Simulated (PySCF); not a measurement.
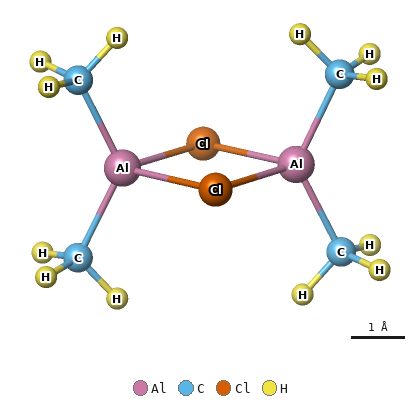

Fig. 1: The input geometry (ball-and-stick view, seen at a tilt). Sticks mark near contacts.

## Excited-state calculation, with input and output: C4H12Al2Cl2

- system: C4H12Al2Cl2
- method: TDDFT B3LYP/def2-SVPD, vertical, gas phase, core orbitals frozen in the response (PySCF 2.14.0)

The geometry comes from this level: PBE0-D3(BJ)/def2-SVP. It belongs to a series of runs on one base structure; here: bridge Cl.

**Input file**
```
{"job": {"kind": "uv", "xc": "B3LYP", "basis": "def2-SVPD", "ip": false, "nstates": 15}, "charge": 0, "multiplicity": 1}
Al    -0.135801     1.530474     0.618275
C     -1.717668     2.534306     0.095834
C      1.318867     2.078598     1.787449
Cl     0.805214     0.593570    -1.296997
Al     0.120114    -1.525773    -0.615155
C      1.707009    -2.515761    -0.082083
C     -1.330769    -2.094935    -1.778897
Cl    -0.834884    -0.582806     1.290552
H     -2.328702     2.793311     0.976892
H     -2.357568     1.962624    -0.594879
H     -1.449095     3.479899    -0.403839
H      0.946922     2.330395     2.794612
H      2.073090     1.283776     1.899583
H      1.832005     2.972302     1.395054
H      2.315479    -2.785504    -0.961608
H      1.439574    -3.455165     0.429807
H      2.347492    -1.934390     0.599814
H     -0.956664    -2.386863    -2.774125
H     -1.856934    -2.968023    -1.357929
H     -2.075272    -1.295893    -1.923030
```

The first line tells a small driver script what to run in PySCF; the rest is the geometry in Å.

Launch command:
```bash
OMP_NUM_THREADS=2 python <driver script> task.json out
```

**Output**
```
coarse grid: 18280 points
cycle   1  E = -1564.3229975439  dE =  1.286e-01  |g| = 7.663e-01  |ddm| = 6.055e+00
cycle   2  E = -1564.2416302019  dE =  8.137e-02  |g| = 9.205e-01  |ddm| = 2.210e+00
cycle   3  E = -1564.4796264866  dE = -2.380e-01  |g| = 5.731e-02  |ddm| = 1.227e+00
cycle   4  E = -1564.4804722800  dE = -8.458e-04  |g| = 2.133e-02  |ddm| = 1.626e-01
cycle   5  E = -1564.4805890248  dE = -1.167e-04  |g| = 2.357e-03  |ddm| = 4.292e-02
cycle   6  E = -1564.4805902918  dE = -1.267e-06  |g| = 1.070e-03  |ddm| = 6.175e-03
final grid: 156568 points
cycle   7  E = -1564.6683340991  dE = -3.310e-05  |g| = 6.208e-03  |ddm| = 9.551e-02
cycle   8  E = -1564.6683275612  dE =  6.538e-06  |g| = 7.850e-03  |ddm| = 2.096e-02
cycle   9  E = -1564.6683441888  dE = -1.663e-05  |g| = 2.620e-04  |ddm| = 1.044e-02
cycle  10  E = -1564.6683442049  dE = -1.616e-08  |g| = 1.157e-04  |ddm| = 1.039e-03
cycle  11  E = -1564.6683442089  dE = -3.954e-09  |g| = 2.071e-05  |ddm| = 2.881e-04
cycle  12  E = -1564.6683442090  dE = -1.310e-10  |g| = 4.692e-06  |ddm| = 5.443e-05
```

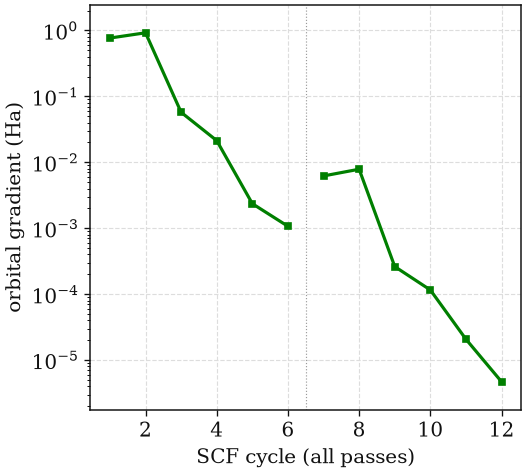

Fig. 2: Convergence of the self-consistent field: orbital gradient against the SCF cycle. The dotted line marks the change from a coarse to the final integration grid. The first 6 cycles use a coarse grid, the final grid takes over at cycle 7, and the field converges after 12 cycles in all.

```
converged SCF energy = -1564.6683442090

Static polarisability (au): isotropic 127.750, principal 113.058 129.424 140.768

Singlet excitations
state   eV       nm        f      main configurations
  1   6.4430    192.4   0.17851   H->L 0.96
  2   6.5373    189.7   0.00019   H->L+1 0.97
  3   6.6410    186.7   0.00003   H-1->L 0.74, H->L+2 0.25
  4   6.8233    181.7   0.00001   H-1->L+1 0.96
  5   6.9586    178.2   0.00002   H->L+2 0.70, H-1->L 0.25
  6   7.1611    173.1   0.01679   H-1->L+2 0.86
  7   7.4104    167.3   0.18112   H-2->L 0.92
  8   7.5713    163.8   0.00005   H-2->L+1 0.98
  9   7.5771    163.6   0.00001   H->L+5 0.86
 10   7.6581    161.9   0.00006   H->L+3 0.44, H->L+4 0.40
 11   7.6630    161.8   0.00002   H->L+4 0.40, H->L+3 0.39
 12   7.8733    157.5   0.00002   H-2->L+2 0.65, H-3->L 0.22, H->L+3 0.12
 13   7.8974    157.0   0.10399   H-1->L+5 0.81, H-1->L+4 0.11
 14   7.9150    156.6   0.02484   H-1->L+3 0.71, H->L+6 0.18
 15   7.9358    156.2   0.00131   H-1->L+4 0.82, H-1->L+5 0.12

Triplet excitations (Tamm-Dancoff, eV): 6.1921 6.3706 6.3991 6.6223
```

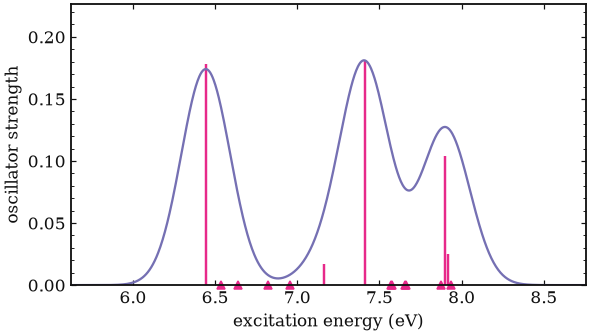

Fig. 3: Computed excitations as sticks (degenerate states added up, dark ones marked on the axis), with a Gaussian envelope of 0.35 eV full width at half maximum, scaled to the tallest. Of the 15 states the lowest lies at 6.44 eV (f = 0.179); the strongest line is at 7.41 eV, or 167 nm (f = 0.181).

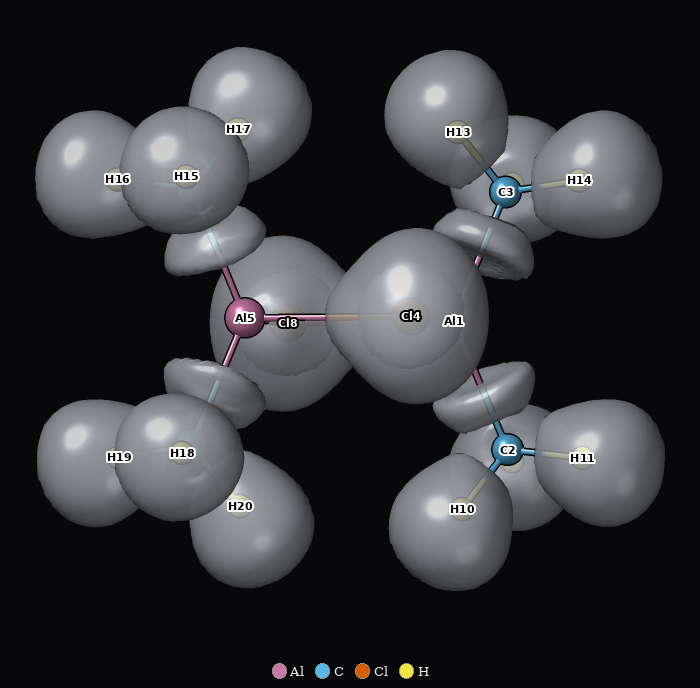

Fig. 4: Isosurface of the ELF at 0.8 (grey), seen at a tilt. Core shells and regions of very low density are left out. Along the contacts the grid gives the following. C–Al (1.94 Å): the ELF peaks at about 0.95 between the atoms (a polar covalent bond). Al–Cl (2.33 Å): the ELF peaks at about 0.90 in the valence shell of Cl, 0.9 Å from its nucleus, and is about 0.80 at the midpoint.

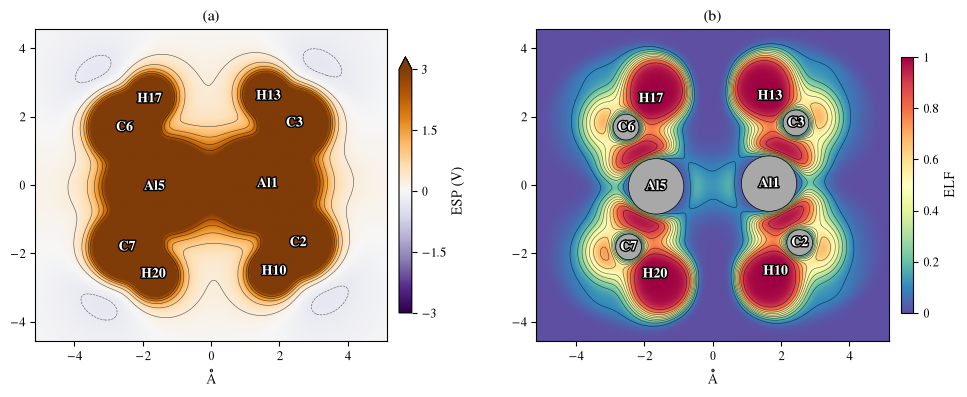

Fig. 5: (a) electrostatic potential; (b) electron localisation function on the plane of atoms Al1, C2 and H10. Grey discs, where drawn, cover atomic cores. Atoms in the plane: Al, C and H. C–Al (1.94 Å): the ELF peaks at about 0.95 between the atoms (a polar covalent bond). C–H (1.10 Å): the ELF climbs to about 1 towards the hydrogen, as it does in any bond to H (a covalent bond by its length).

**Key numbers**

```tsv
quantity	value
outcome	converged
total energy	−1564.668344 hartree
HOMO	−7.52 eV
LUMO	−0.41 eV
dipole moment	0.02 D
mean polarisability	127.75 a.u.
lowest singlet excitation	6.44 eV
hardware	2 CPU threads, shared host
wall time	39 s (CPU time 91 s)
peak memory	1.6 GiB
```

Hardware: 2 threads of AMD EPYC 9R45. The machine was shared with other jobs.
